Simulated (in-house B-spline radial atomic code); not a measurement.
The californium ion Cf³⁺ in the configuration [Rn] 5f9 (open shells shared over both j by 2j + 1). It is put inside a hard spherical wall of varying radius. The calculation used an in-house B-spline radial code at this level: Dirac-Hartree-Fock, average of configuration, Fermi nucleus, hard spherical wall, basis-set limit. Wanted, and plotted below: the energy of another filling against the starting one at the same radius, on a scale that is linear within ±10 eV and logarithmic beyond.

Against 5f9: 4f14 5d10 5f9 6s2 6p5 6d1 lies 30.0 eV above it at 8.99 bohr and never crosses it, ending at 118.4 eV at 1.39 bohr. At the tightest wall the lowest of the fillings run is 5f9; others weren't tried.

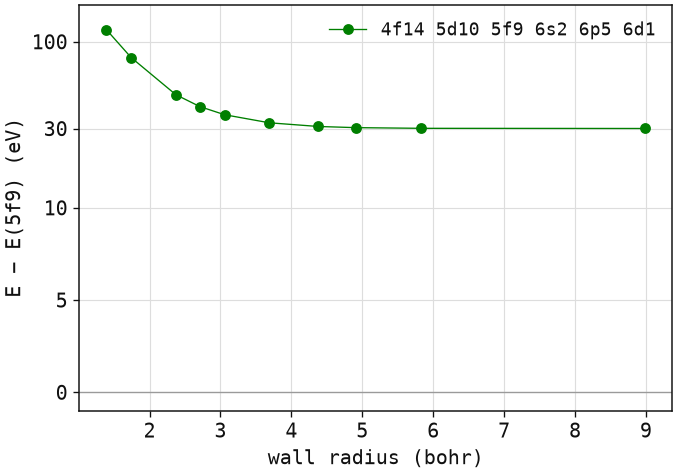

Cost: 20 timed runs behind this needed 1.1 to 1.9 s of wall time each (median 1.4 s), on one thread (processor not recorded).
